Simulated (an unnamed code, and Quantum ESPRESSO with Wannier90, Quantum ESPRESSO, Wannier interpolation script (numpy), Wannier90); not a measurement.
## 1 ML Co on Re(0001), fcc site, 1 substrate layers in the unnamed code and in Quantum ESPRESSO with Wannier90

The same cell of 1 ML Co on Re(0001), fcc site, 1 substrate layers goes through two programs. Which numbers are robust?

Program: unnamed code, and Quantum ESPRESSO with Wannier90. Level of theory: PBEsol, plane waves, spinors with spin–orbit coupling; Wannier interpolation. Results are calculated unless marked as measured.

## 1. The starting structure

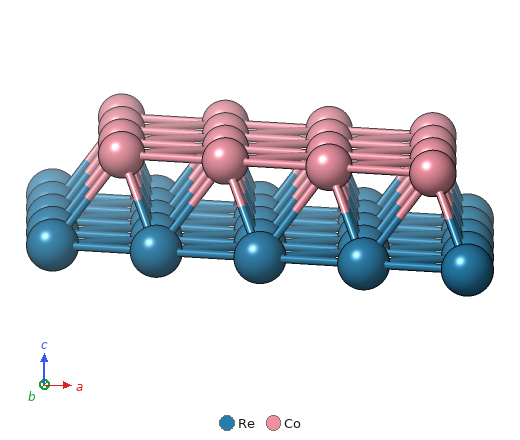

The cell as given, nearly edge on (rhenium blue, cobalt pink). 4×4×1 cells are drawn. Some periodic images of atoms are drawn too.

The cell holds 2 atoms: 1 Re and 1 Co. Cell: a = 2.761 Å, b = 2.761 Å, c = 16.092 Å, α = 90.0°, β = 90.0°, γ = 120.0°. pseudomorphic film on a typed substrate lattice, hard-sphere layer spacings, unrelaxed, 14 A of vacuum. Vacuum lies along c.

 

## 2. Self-consistent run, the unnamed code

Without spin–orbit coupling the anomalous Hall conductivity of a collinear magnet vanishes, so the run uses two-component states. It also sets the energy scale for the windows of the Wannier step. With the coupling on, the direction of the moments lowers the symmetry and decides which components may be finite. A path through the zone is solved too, as a test for the model.

Starting order: parallel moments, majority spin along (0.00, 0.00, 1.00).

File input.yaml:

```yaml
crystal:
  lattice:
    - [2.7608, 0.0, 0.0]
    - [-1.3804, 2.390923, 0.0]
    - [0.0, 0.0, 16.092446]
  atoms:
    - { symbol: Re, position: [0.0, 0.0, 0.434987] }
    - { symbol: Co, position: [0.666667, 0.333333, 0.565013], spin: 2.0, spin_axis: [0.0, 0.0, 1.0] }
kpoints:
  mp_grid: { grid: [9, 9, 1] }
  band_path:
    path:
      - [0.0, 0.0, 0.0]
      - [0.4999999949, 6.8e-09, 0.0]
      - [0.3333333299, 0.3333333436, 0.0]
      - [0.0, 0.0, 0.0]
    npoints: 15
scf:
  occupations: { method: fermi_dirac, width: 0.05 }
  n_extra_bands: 22
  max_iter: 120
hamiltonian:
  xc: pbesol
  pseudopotentials: { kind: nc_fr }
magnetization:
  noncollinear: true
  spin_orbit: true
basis:
  ecutwfc: 1040.0
  xc_grid: 4
output:
  write_bands: true
  eigenvalues: true
checkpoint:
  write: ck
```

Launch:

```
$ dft run input.yaml --threads 2 --pin off --max-ram 6144MiB --backend cpu --events-out ev --progress --plain --runs-dir out
```

Numbers of over 12 decimals in the logs are rounded to 6 here.

What it wrote:

```text
[...]
k-point 0: bands = [... 28 lower, 0.6187, 0.6833, 0.9235, 0.9590, 0.9905, 1.2417, 1.8715, 1.9468, ... 18 higher]
  k-point 1: bands = [... 28 lower, 0.6700, 0.7723, 0.8530, 1.0578, 1.1563, 1.3925, 1.5349, 1.9211, ... 18 higher]
  k-point 2: bands = [... 28 lower, 0.4863, 0.8153, 0.9969, 1.0816, 1.5374, 1.5929, 2.2648, 2.3794, ... 18 higher]
  k-point 18: bands = [... 28 lower, 0.7895, 0.8421, 1.0162, 1.1701, 2.2409, 2.3704, 2.5791, 3.0447, ... 18 higher]
[key lines of the parts left out:]
SCF converged after 21 iterations
Magnetization: |M| = 1.3264 μB,  M = (+0.0000, +0.0000, +1.3264) μB
Free energy (F): -6521.065324 eV
Fermi energy:    1.603409 eV
```

It took 3.3 min on 2 threads of Arm Neoverse V2, shared host; peak memory 1.7 GiB; 6.7 min of CPU time.

This step gave:

* Fermi energy: 1.603 eV
* magnetization: 1.326 μB

The run ends ferromagnetic, in the typed pattern.

The cutoff lies under the one recommended for these potentials, to save time; total energies need not be converged at it.

## 3. Overlaps and projections

The dense sums are done on a tight-binding model made from this coarse mesh. The frozen window covers the Fermi energy, where the model has to be best; the outer window reaches high to give the trial orbitals states to project on.

Trial orbitals: Re 6s, Re 6p, Re 5d, Co 4s, Co 4p and Co 3d (36 spinor functions). The windows are counted from the Fermi energy of the run before: outer to 38.0 eV above it, frozen to 3.0 eV.

input.yaml, the sections that differ from step 2:

```yaml
kpoints:
  mp_grid: { grid: [9, 9, 1] }
checkpoint:
  read: ck
  post_process_only: true
output:
  wannier:
    kmesh: [6, 6, 1]
    projections:
      - { species: Re, l: s, shell: 6 }
      - { species: Re, l: p, shell: 6 }
      - { species: Re, l: d, shell: 5 }
      - { species: Co, l: s, shell: 4 }
      - { species: Co, l: p, shell: 4 }
      - { species: Co, l: d, shell: 3 }
    seedname: w
    disentanglement: { window: [-6.34, 39.6], frozen_window: [-6.34, 4.6] }
# crystal, scf, hamiltonian, magnetization, basis: as in step 2
```

What it wrote:

```text
[...]
Re: the file doesn't list 6p, so it is added from the neutral free atom
Co: the file doesn't list 4p, so it is added from the neutral free atom
[...]
Crystal: 2 atoms, lattice volume = 106.224 Å³
Basis set: ecut = 1040 eV, 8095 PW (Γ), exchange–correlation on 120×120×720 points (64 copies of the dense FFT grid, shifted against one another)
[...]
--- Band table (eV; the first three rows and the last of 19) ---
  k-point 0: bands = [... 28 lower, 0.6187, 0.6833, 0.9235, 0.9590, 0.9905, 1.2417, 1.8715, 1.9468, ... 18 higher]
  k-point 1: bands = [... 28 lower, 0.6700, 0.7723, 0.8530, 1.0578, 1.1563, 1.3925, 1.5349, 1.9211, ... 18 higher]
  k-point 2: bands = [... 28 lower, 0.4863, 0.8153, 0.9969, 1.0816, 1.5374, 1.5929, 2.2648, 2.3794, ... 18 higher]
  k-point 18: bands = [... 28 lower, 0.7895, 0.8421, 1.0162, 1.1701, 2.2409, 2.3704, 2.5791, 3.0447, ... 18 higher]
[key lines of the parts left out:]
Magnetization: |M| = 1.3264 μB,  M = (+0.0000, +0.0000, +1.3264) μB
Free energy (F): -6521.065324 eV
Fermi energy:    1.603409 eV
```

Elapsed: 9.9 min, on 2 threads; peak memory 3.2 GiB; 20 min of CPU time.

The run warns that some states missed the solver's threshold; the test on the path below shows whether that reached the model.

The run wrote the overlaps, projections and energies for the next step.

## 4. Sums over the zone

Now the model is summed over the zone. Several meshes show the convergence; the finer ones use the symmetry of the state to skip equivalent points.

A script picks the subspace from the projections, lowers the spread by a short descent, and takes spin and orbital operators from the orthonormalised projections. Pairs of states closer than 0.02 eV are damped in the spin and orbital sums (the key broadening serves the optics alone). Meshes are rounded to multiples of the Wannier mesh, and the results are averaged over the point group, which imposes its zeros and equalities. The tops of the windows are set anew from the energies on the Wannier mesh. The cell holds 16.1 Å along the normal, vacuum included. Logs give S/cm of that cell; tables and results give the sheet's conductance, and components with a current or field along the normal have no meaning. The axis is that of the majority spin, which the programs print as a positive magnetization.

File berry.in:

```
seed = w
model = projections
fermi_energy = 1.60341
temperature = 100
threads = 2
electrons = 16
moments = -0.000 0.000 -0.078  0.000 0.000 1.427
meshes = 66 66 1  144 144 1  216 216 1
reduce_mesh = true
outer_window = -6.34 39.57
frozen_window = -6.34 4.60
subspace_iterations = 15
spread_steps = 150
start = atomic
broadening = 0.05
plane = -0.5 -0.5 -0.0  1 0 0  0 1 0
plane_points = 61
node_window = 0.2
node_mesh = 14
tight_binding_limit = true
bands_file = bands.tsv
path = 0 0 0  0.49999999 6.8e-09 0  0.33333333 0.33333334 0  0 0 0
check_window = 1.5
```

Launch:

```
$ python berry.py berry.in
```

What it wrote:

```text
Wannier interpolation of Berry-phase quantities

 bands 164, functions 36, k-points 36 (6 6 1), neighbours 8
 states in the outer window: 122 to 147; frozen: 20 to 26
 subspace: Omega_I = 29.7364 A^2 after 15 iterations; least singular value of the projections 1.33e-02; spread descent 150 steps; share on the trial orbitals 0.9631
 total spread 38.0982 A^2
   n      centre (A)                     spread (A^2)
   1    0.0321   -0.0285    7.2224     1.0339
   2    0.0099   -0.0127    7.2087     1.0206
   3    0.2965   -0.2540    6.0783     1.3892
   4    0.3236   -0.3183    6.2671     1.3774
   5   -0.4847   -0.0452    6.4140     1.5281
   6   -0.4755   -0.0722    6.3040     1.4023
[...]
sums are averaged over 6 operations of the point group (3 with time reversal)
 Fermi level of the model for 16 electrons at 100 K: 1.6235 eV (+20 meV from the typed one)

 bands on the path within 1.5 eV of the Fermi level: miss against the run's own, r.m.s. 17.3 meV, largest 94 meV (954 levels)
 model ready after 16 s

 anomalous Hall conductivity at the Fermi level (S/cm)
   mesh            T = 0: yz          zx          xy    |  T: yz          zx          xy       seconds   points summed
   66   66    1          0.0         0.0        29.1  |         0.0         0.0        16.7       5.1      4356
  144  144    1          0.0         0.0         9.4  |         0.0         0.0         2.0       4.7      3924
  216  216    1          0.0         0.0        14.6  |         0.0         0.0         1.0      10.1      8460
 mesh 66 66 1: spin Hall z:xy x:yz y:zx     -88.6       4.0      -5.5; orbital    1826.6     -29.4     736.2; Nernst   0.000   0.000  -0.168
 mesh 144 144 1: spin Hall z:xy x:yz y:zx     -75.2       4.5     -16.1; orbital    1825.7     -28.6     716.5; Nernst   0.000   0.000  -0.130
 mesh 216 216 1: spin Hall z:xy x:yz y:zx     -74.3       4.5     -16.1; orbital    1826.3     -28.7     718.6; Nernst   0.000   0.000  -0.122
 without the off-diagonal position elements, mesh 144 144 1, at T:         0.0         0.0         5.7
 largest part removed by the averaging on the shifted mesh 66 66 1 (noise of model and mesh): ahc 1, shc 19, ohc 65

 at the Fermi level, T = 100 K: states below 15.999, density of states 2.361 /eV a cell
 anomalous Nernst conductivity yz zx xy (A/(m K)):     0.000     0.000    -0.122
 plasma energies xx yy zz (eV):    3.296    3.296    0.000
 spin moment of the model (muB):    0.000    0.000    1.316
 orbital moment about the atoms (muB):   0.0000   0.0000   0.1389
 spin Hall conductivity ((hbar/e) S/cm); rows current, columns field
   x        71.6        0.0        0.0
             0.0      -71.6        4.5
             0.0       16.1        0.0
   y         0.0      -71.6       -4.5
           -71.6        0.0        0.0
           -16.1        0.0        0.0
   z         0.0      -74.3        0.0
            74.3        0.0        0.0
             0.0        0.0        0.0
 orbital (atom-centred) Hall conductivity ((hbar/e) S/cm); rows current, columns field
   x       153.8        0.0        0.0
             0.0     -153.8      -28.7
             0.0     -718.6        0.0
   y         0.0     -153.8       28.7
          -153.8        0.0        0.0
           718.6        0.0        0.0
   z         0.0     1826.3        0.0
         -1826.3        0.0        0.0
             0.0        0.0        0.0
 Berry curvature dipole D_ab:   0.0000   0.0051   0.0000  -0.0051   0.0000   0.0000   0.0000   0.0000   0.0000

[...]
curvature map on 61 x 61 points: largest |Omega| x y z (A^2)       11.3       10.9      164.7

 touching points of neighbouring bands within 0.2 eV: 0 found (0 s; the search isn't exhaustive)
    k (fractional)              lower band  E-EF (eV)  Chern number

 done after 42 s
```

It took 43 s on 2 threads; peak memory 0.61 GiB; 67 s of CPU time.

Counting electrons on the dense mesh moves the Fermi energy by +20 meV from the typed one; the mesh and smearing of the self-consistent run and the miss of the model all enter. All sums of the script use the moved value.

The model follows the run's bands within 1.5 eV of the Fermi energy to 17 meV r.m.s. and 94 meV at worst, inside the 50 and 400 meV that were set as limits.

On the meshes from coarse to fine the Hall conductance at 100 K reads 0.069, 0.008 and 0.004 e²/h. The value is small, and the last step changes it by about 0.004.

On the meshes from coarse to fine the spin Hall component z:xy at 100 K reads -0.368, -0.312 and -0.309 (hbar/e) e²/h. The last step changes it by about 1 %.

T = 100 K, mesh [216, 216, 1]. Table of anomalous Hall conductivity, xy by shift of the Fermi energy, zero at the neutral filling:

| shift of the Fermi energy (eV) | anomalous Hall conductivity, xy (e²/h) |
| --- | --- |
| -1.4 | 1.07 |
| -1.2 | -1.05 |
| -1.0 | -2.76 |
| -0.8 | -2.15 |
| -0.6 | 0.849 |
| -0.4 | -0.775 |
| -0.2 | 0.452 |
| 0.0 | 0.00400 |
| 0.2 | 0.27 |
| 0.4 | 1.88 |
| 0.6 | 1.01 |
| 0.8 | -0.432 |
| 1.0 | -0.199 |
| 1.2 | 0.414 |
| 1.4 | 0.123 |

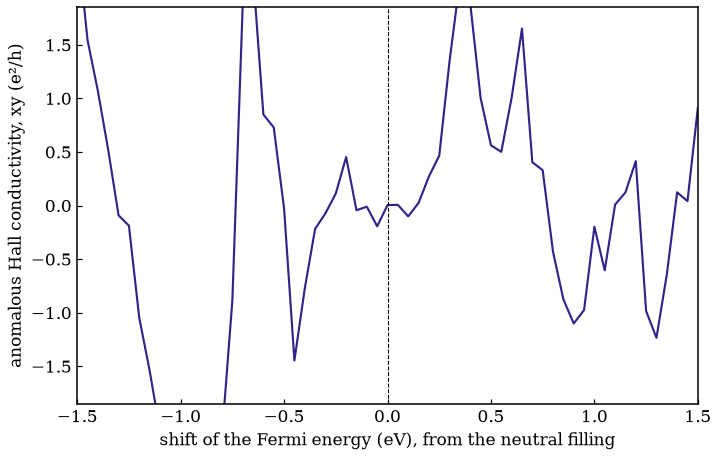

Anomalous Hall conductivity, xy, plotted against shift of the Fermi energy.

T = 100 K, mesh [216, 216, 1]. Table of spin Hall conductivity, z:xy by shift of the Fermi energy, zero at the neutral filling:

| shift of the Fermi energy (eV) | spin Hall conductivity, z:xy ((hbar/e) e²/h) |
| --- | --- |
| -1.4 | 0.179 |
| -1.2 | 0.214 |
| -1.0 | -0.478 |
| -0.8 | -0.413 |
| -0.6 | 0.0250 |
| -0.4 | -1.12 |
| -0.2 | -0.698 |
| 0.0 | -0.309 |
| 0.2 | -0.955 |
| 0.4 | -0.042 |
| 0.6 | 0.0120 |
| 0.8 | -0.037 |
| 1.0 | -0.152 |
| 1.2 | 0.889 |
| 1.4 | 0.192 |

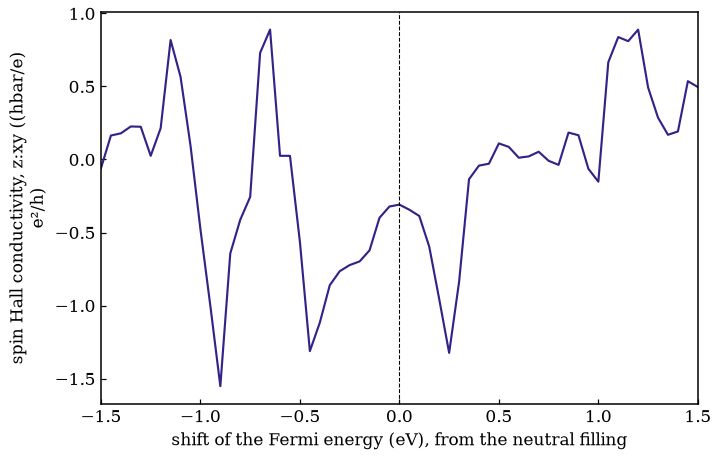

Spin Hall conductivity, z:xy, plotted against shift of the Fermi energy.

## 5. Self-consistent run, Quantum ESPRESSO

The second program starts from the same cell and the same pattern of moments (typed as fractions of the valence charge, somewhat larger).

Starting order: parallel moments, majority spin along (0.00, 0.00, 1.00).

File scf.in:

```
&control
  calculation = 'scf', prefix = 'w', outdir = './tmp', pseudo_dir = './pseudo'
/
&system
  ibrav = 0, nat = 2, ntyp = 2
  ecutwfc = 82
  occupations = 'smearing', smearing = 'mv', degauss = 0.009996
  nbnd = 55
  noncolin = .true., lspinorb = .true.
  starting_magnetization(2) = 0.176, angle1(2) = 0.0000, angle2(2) = 0.0000
/
&electrons
  conv_thr = 1e-09, mixing_beta = 0.4, mixing_mode = 'plain', electron_maxstep = 100
/
CELL_PARAMETERS angstrom
 2.76080000 0.00000000 0.00000000
 -1.38040000 2.39092300 0.00000000
 0.00000000 0.00000000 16.09244600
ATOMIC_SPECIES
 Re 1.0 Re.upf
 Co 1.0 Co.upf
ATOMIC_POSITIONS crystal
 Re 0.00000000 0.00000000 0.43498700
 Co 0.66666700 0.33333300 0.56501300
K_POINTS automatic
 6 6 1 0 0 0
```

Launch:

```
$ OMP_NUM_THREADS=1 mpirun -n 2 pw.x -nk 2 -in scf.in > scf.out
```

What it wrote:

```text
[excerpt: banner, timings and solver notes left out]
Program PWSCF v.7.5 starts
     bravais-lattice index     =            0
     lattice parameter (alat)  =       5.2172  a.u.
     unit-cell volume          =     716.8350 (a.u.)^3
     number of atoms/cell      =            2
     number of atomic types    =            2
     number of electrons       =        32.00
     number of Kohn-Sham states=           55
[...]
Called by *egterg:
     Called by h_psi:
     General routines
     Parallel routines
=------------------------------------------------------------------------------=
   JOB DONE.
=------------------------------------------------------------------------------=
=------------------------------------------------------------------------------=
   JOB DONE.
=------------------------------------------------------------------------------=
[key lines of the parts left out:]
total magnetization       =    -0.00     0.00     1.30 Bohr mag/cell
!    total energy              =    -479.29282707 Ry
the Fermi energy is     1.6295 ev
convergence has been achieved in  21 iterations
```

Numbers from this step:

```
Fermi energy           : 1.629 eV
magnetization          : 0, 0, 1.3 μB
absolute magnetization : 1.83 μB
```

The run ends ferromagnetic, in the typed pattern.

## 6. States on the Wannier mesh

This interface needs every point of a uniform mesh, without symmetry, and many empty states for the outer window.

File nscf.in:

```
&control
  calculation = 'nscf', prefix = 'w', outdir = './tmp', pseudo_dir = './pseudo', verbosity = 'low'
/
&system
  ibrav = 0, nat = 2, ntyp = 2
  ecutwfc = 82
  occupations = 'smearing', smearing = 'mv', degauss = 0.009996
  nbnd = 176
  noncolin = .true., lspinorb = .true.
  starting_magnetization(2) = 0.176, angle1(2) = 0.0000, angle2(2) = 0.0000
  nosym = .true., noinv = .true.
/
&electrons
  conv_thr = 1e-09, mixing_beta = 0.4, mixing_mode = 'plain', electron_maxstep = 100, diago_full_acc = .true.
/
CELL_PARAMETERS angstrom
 2.76080000 0.00000000 0.00000000
 -1.38040000 2.39092300 0.00000000
 0.00000000 0.00000000 16.09244600
ATOMIC_SPECIES
 Re 1.0 Re.upf
 Co 1.0 Co.upf
ATOMIC_POSITIONS crystal
 Re 0.00000000 0.00000000 0.43498700
 Co 0.66666700 0.33333300 0.56501300
K_POINTS crystal
36
 0.0000000000 0.0000000000 0.0000000000 0.02777778
 0.0000000000 0.1666666667 0.0000000000 0.02777778
 0.0000000000 0.3333333333 0.0000000000 0.02777778
 ... (the rest of the uniform mesh)
```

Launch:

```
$ OMP_NUM_THREADS=1 mpirun -n 2 pw.x -nk 2 -in nscf.in > nscf.out
```

What it wrote:

```text
[excerpt: banner, timings and solver notes left out]
[banner, memory and clock lines left out]
     bravais-lattice index     =            0
     lattice parameter (alat)  =       5.2172  a.u.
     unit-cell volume          =     716.8350 (a.u.)^3
     number of atoms/cell      =            2
     number of atomic types    =            2
     number of electrons       =        32.00
     number of Kohn-Sham states=          176
     kinetic-energy cutoff     =      82.0000  Ry
     charge density cutoff     =     328.0000  Ry
[...]
36.8297  36.8674  37.3328  37.3566  37.5711  37.5940  38.0718  38.1048
    38.4929  38.5102  39.0357  39.0977  39.1509  39.1781  39.3735  39.4329
    39.6906  39.7005  40.1396  40.1570  40.7928  40.8309  41.6003  41.6706
    42.0136  42.0812  42.3570  42.4767  42.7429  42.8088  43.2305  43.2539
    43.7500  43.7883  44.3844  44.4227  44.4653  44.5150  44.9840  44.9973
     the Fermi energy is     1.6294 ev
     (compare with:     1.6295 eV, computed in scf)
     XML data file, pseudopotentials, collected wavefunctions
```

## 7. The interface to Wannier90

Overlaps between neighbouring points give spreads and the position operator; the spin matrices serve the spin current.

File pw2wan.in:

```
&inputpp
  outdir = './tmp', prefix = 'w', seedname = 'w'
  write_mmn = .true., write_amn = .true., write_spn = .true., spn_formatted = .true.
/
```

Launch:

```
$ OMP_NUM_THREADS=1 mpirun -n 2 pw2wannier90.x -in pw2wan.in > pw2wannier90.out
```

What it wrote:

```text
[excerpt: banner, timings and solver notes left out]
[banner, memory and clock lines left out]
     Reading nscf_save data
     ./tmp/w.save/
     IMPORTANT: XC functional enforced from input :
     Exchange-correlation= PBESOL
                           (   1   4  10   8   0   0   0)
     Any further DFT definition will be discarded
     Please, verify this is what you really want
     Reading collected, re-writing distributed wavefunctions
      Spin CASE ( non-collinear )
  Wannier mode is: standalone
  -----------------
  *** Reading nnkp
  -----------------
[...]
0.000000    0.000000    2.535516  1  1  1    1.000000
[... cut ...]
  *** Compute  A projections
  Number of local k points =       36
  AMN calculated
  ---------------
  *** Compute  M
  ---------------
  Number of local k points =       36
  MMN calculated
  ------------------
  *** Compute  Spin
  ------------------
  Number of local k points =       36
  SPIN calculated
  *** Orbital terms are not computed
  *** SHC terms are not computed
  ----------------
  *** Write bands
  ----------------
  *** Plot info is not printed
  *** Parity info is not printed
  ------------
  *** Stop pp
  ------------
     Internal routines:
     Internal routines:
```

(Continued in part 2 of 2.)

[Logs and program files are shortened in this print: banners, set-up blocks, solver, clock and traceback lines can be left out without a mark of their own.]

[Logs are printed without paths, hosts, clocks, repeated set-up lines and the standing remarks that a program may print on its own settings, such as how far it seeks lower states.]

[Hosts, paths, dates, database ids (printed as entryN), source tags and the programs' standing remarks are cut or masked in the printed files.]

[Where a cell is said to come from a database of computed structures, the database is the Materials Project.]

[Lattice constants of own cells that a recipe calls measured were typed without a cited source.]
